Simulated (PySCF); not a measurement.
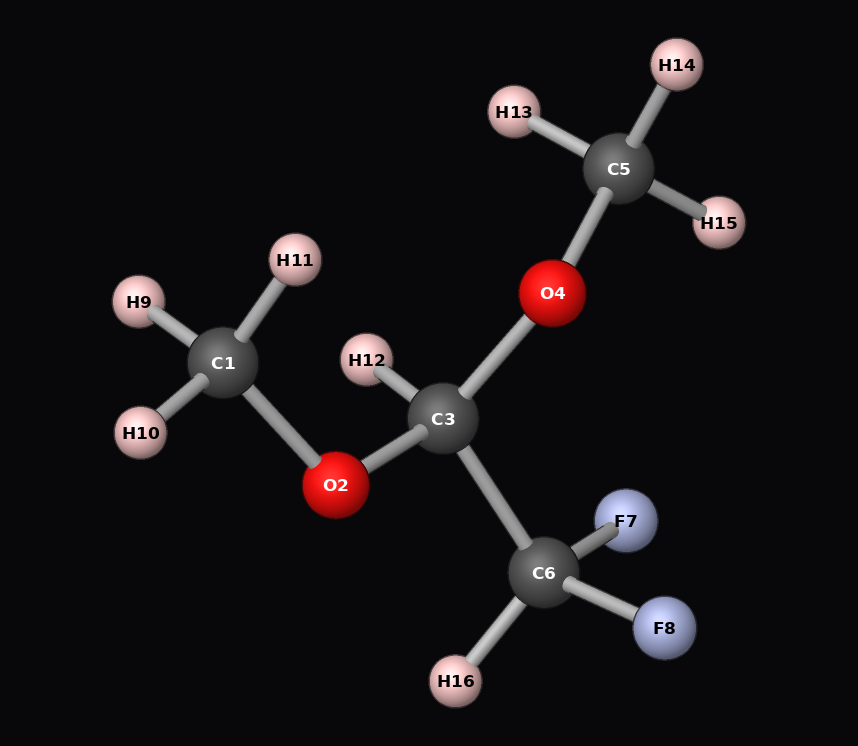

The questions are on isotropic NMR shieldings of the H atoms. The computed structure is the end point of a PBE0-D3(BJ)/def2-SVP optimisation. No frequency run is at hand to confirm it as a minimum. Method: GIAO PBE0/pcSseg-1 NMR shielding, non-relativistic, IEF-PCM dichloromethane (PySCF 2.14.0).

Give the isotropic NMR shieldings of the H atoms atom by atom.

| atom | σ (ppm) |
| --- | --- |
| H9 | 28.22 |
| H10 | 27.58 |
| H11 | 27.54 |
| H12 | 27.15 |
| H13 | 28.00 |
| H14 | 27.46 |
| H15 | 27.59 |
| H16 | 25.47 |

The PBE0/pcSseg-1 NMR shielding run behind this (16 atoms in its input) needed 25 s of wall time on one thread of Arm Neoverse V2, with a peak memory of 1 GiB. The host was shared with other jobs, which can slow a run.
